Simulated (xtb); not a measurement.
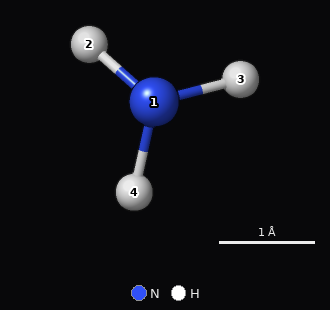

**Figure 1.** The structure (ball-and-stick view, seen on its broad side; atoms are numbered from 1 in the order of the input). Bond lengths as drawn: H–N 1.01 Å.

NH$_{3}$: energy and gradient calculation

- system: NH$_{3}$, multiplicity 3
- method: GFN2-xTB (xtb 6.7.1)

The geometry is that of the parent species in another charge or spin state. The geometry comes from this level: GFN2-xTB.

## Input file (struc.xyz)
```
4
H3N
N     -0.068160     0.242830     0.108060
H      0.491930    -0.300470     0.753380
H     -0.891960    -0.300620    -0.118350
H      0.468190     0.358250    -0.743090
```

Hardware: 1 thread of Intel Xeon @ 2.90GHz (Ice Lake), 64 GiB of memory available, shared host.

Launched with:
```bash
xtb struc.xyz -c 0 --uhf 2 --grad --gfn2 -P 1 | tee xtb.out
```

## What the program printed
```
* xtb version 6.7.1
   ID    Z sym.   atoms
    1    7 N      1
    2    1 H      2-4

           -------------------------------------------------
          |                Calculation Setup                |
           -------------------------------------------------

          program call               : xtb struc.xyz -c 0 --uhf 2 --grad --gfn2 -P 1
          coordinate file            : struc.xyz
          omp threads                :                     1

           -------------------------------------------------
          |                 G F N 2 - x T B                 |
           -------------------------------------------------

      * Hamiltonian:
        H0-scaling (s, p, d)           1.850000    2.230000    2.230000
        zeta-weighting                 0.500000
      * Dispersion:
        s8                             2.700000
        a1                             0.520000
        a2                             5.000000
        s9                             5.000000
      * Repulsion:
        kExp                           1.500000    1.000000
        rExp                           1.000000
      * Coulomb:
        alpha                          2.000000
        third order                    shell-resolved
        anisotropic                    true
        a3                             3.000000
        a5                             4.000000
        cn-shift                       1.200000
        cn-exp                         4.000000
        max-rad                        5.000000

          ...................................................
          :                      SETUP                      :
          :.................................................:
          :  # basis functions                   7          :
          :  # atomic orbitals                   7          :
          :  # shells                            5          :
          :  # electrons                         8          :
          :  max. iterations                   250          :
          :  Hamiltonian                  GFN2-xTB          :
          :  restarted?                      false          :
          :  GBSA solvation                  false          :
          :  PC potential                    false          :
          :  electronic temp.          300.0000000     K    :
          :  accuracy                    1.0000000          :
          :  -> integral cutoff          0.2500000E+02      :
          :  -> integral neglect         0.1000000E-07      :
          :  -> SCF convergence          0.1000000E-05 Eh   :
          :  -> wf. convergence          0.1000000E-03 e    :
          :  Broyden damping             0.4000000          :
          :  net charge                          0          :
          :  unpaired electrons                  2          :
          ...................................................

 iter      E             dE          RMSdq      gap      omega  full diag
   1     -3.9497617 -0.394976E+01  0.664E+00    4.24       0.0  T
   2     -3.9950267 -0.452651E-01  0.247E+00    4.03       1.0  T
   3     -3.9983306 -0.330390E-02  0.923E-01    3.96       1.0  T
   4     -3.9983306 -0.968666E-08  0.132E-01    3.95       1.0  T
   5     -3.9983438 -0.131602E-04  0.247E-02    3.96       2.0  T
   6     -3.9983439 -0.126035E-06  0.620E-03    3.96       8.1  T
   7     -3.9983440 -0.391173E-07  0.108E-03    3.96      46.3  T
   8     -3.9983440 -0.435954E-09  0.188E-05    3.96    2662.2  T
   9     -3.9983440 -0.377476E-12  0.873E-06    3.96    5724.3  T

   *** convergence criteria satisfied after 9 iterations ***

         #    Occupation            Energy/Eh            Energy/eV
      -------------------------------------------------------------
         1        2.0000           -0.6386802             -17.3794
         2        2.0000           -0.5429871             -14.7754
         3        2.0000           -0.5429427             -14.7742
         4        1.0000           -0.4887337             -13.2991
         5        1.0000            0.0297067               0.8084 (HOMO)
         6                          0.1751560               4.7662 (LUMO)
         7                          0.1753956               4.7728
      -------------------------------------------------------------
                  HL-Gap            0.1454493 Eh            3.9579 eV
             Fermi-level           -0.2065500 Eh           -5.6205 eV

 transition dipole moment (au) for excitation:           4           5
     X       Y       Z
   0.0304  -0.1081  -0.0481  total (au/Debye):    0.122   0.311
 dE (eV)             :   14.107
 oscillator strength :  0.72964E-02

 SCC (total)                   0 d,  0 h,  0 min,  0.001 sec
 SCC setup                      ...        0 min,  0.000 sec (  4.967%)
 Dispersion                     ...        0 min,  0.000 sec (  1.594%)
 classical contributions        ...        0 min,  0.000 sec (  0.871%)
 integral evaluation            ...        0 min,  0.000 sec (  7.051%)
 iterations                     ...        0 min,  0.001 sec ( 62.995%)
 molecular gradient             ...        0 min,  0.000 sec ( 10.720%)
 printout                       ...        0 min,  0.000 sec ( 11.089%)

         :::::::::::::::::::::::::::::::::::::::::::::::::::::
         ::                     SUMMARY                     ::
         :::::::::::::::::::::::::::::::::::::::::::::::::::::
         :: total energy              -3.942164415950 Eh    ::
         :: gradient norm              0.461083848979 Eh/a0 ::
         :: HOMO-LUMO gap              3.957877881977 eV    ::
         ::.................................................::
         :: SCC energy                -3.998343969131 Eh    ::
         :: -> isotropic ES            0.002341697830 Eh    ::
         :: -> anisotropic ES         -0.004552631785 Eh    ::
         :: -> anisotropic XC          0.007593940889 Eh    ::
         :: -> dispersion             -0.000428174274 Eh    ::
         :: repulsion energy           0.056179553181 Eh    ::
         :: add. restraining           0.000000000000 Eh    ::
         :: total charge               0.000000000000 e     ::
         :::::::::::::::::::::::::::::::::::::::::::::::::::::

           -------------------------------------------------
          |                Property Printout                |
           -------------------------------------------------

    * Orbital Energies and Occupations

         #    Occupation            Energy/Eh            Energy/eV
      -------------------------------------------------------------
         1        2.0000           -0.6386802             -17.3794
         2        2.0000           -0.5429871             -14.7754
         3        2.0000           -0.5429427             -14.7742
         4        1.0000           -0.4887337             -13.2991
         5        1.0000            0.0297067               0.8084 (HOMO)
         6                          0.1751560               4.7662 (LUMO)
         7                          0.1753956               4.7728
      -------------------------------------------------------------
                  HL-Gap            0.1454493 Eh            3.9579 eV
             Fermi-level           -0.2065500 Eh           -5.6205 eV

     #   Z          covCN         q      C6AA      α(0)
     1   7 N        2.580    -0.204    25.459     7.494
     2   1 H        0.860     0.068     2.121     2.281
     3   1 H        0.860     0.068     2.121     2.281
     4   1 H        0.860     0.068     2.122     2.282

 Mol. C6AA /au·bohr⁶  :         88.334706
 Mol. C8AA /au·bohr⁸  :       1507.439481
 Mol. α(0) /au        :         14.338165

Wiberg/Mayer (AO) data.
largest (>0.10) Wiberg bond orders for each atom

 ---------------------------------------------------------------------------
     #   Z sym  total        # sym  WBO       # sym  WBO       # sym  WBO
 ---------------------------------------------------------------------------
     1   7 N    2.302 --     3 H    0.767     2 H    0.767     4 H    0.767
     2   1 H    0.949 --     1 N    0.767
     3   1 H    0.949 --     1 N    0.767
     4   1 H    0.949 --     1 N    0.767
 ---------------------------------------------------------------------------

Topologies differ in total number of bonds
Writing topology from bond orders to xtbtopo.mol

molecular dipole:
                 x           y           z       tot (Debye)
 q only:        0.035      -0.125      -0.056
   full:        0.014      -0.051      -0.023       0.146
molecular quadrupole (traceless):
                xx          xy          yy          xz          yz          zz
 q only:        0.153       0.123      -0.252       0.055      -0.195       0.100
  q+dip:       -0.006      -0.005       0.011      -0.002       0.009      -0.005
   full:       -0.054      -0.044       0.090      -0.019       0.070      -0.036

           -------------------------------------------------
          | TOTAL ENERGY               -3.942164415950 Eh   |
          | GRADIENT NORM               0.461083848979 Eh/α |
          | HOMO-LUMO GAP               3.957877881977 eV   |
           -------------------------------------------------

------------------------------------------------------------------------
------------------------------------------------------------------------
 total:
 *  cpu-time:     0 d,  0 h,  0 min,  0.010 sec
 * ratio c/w:     0.998 speedup
 SCF:
 *  cpu-time:     0 d,  0 h,  0 min,  0.001 sec
 * ratio c/w:     1.000 speedup
```

## Standard error
```
normal termination of xtb
```

## Summary

```json
{"quantity": "outcome", "value": "converged"}
{"quantity": "electrons treated", "value": "8"}
{"quantity": "total energy", "value": "−3.942164 hartree"}
{"quantity": "dispersion energy", "value": "−0.000428 hartree"}
{"quantity": "basis functions", "value": "7"}
{"quantity": "largest force", "value": "13.420 eV/Å"}
{"quantity": "dipole moment", "value": "0.15 D"}
{"quantity": "peak memory", "value": "0.069 GiB"}
```
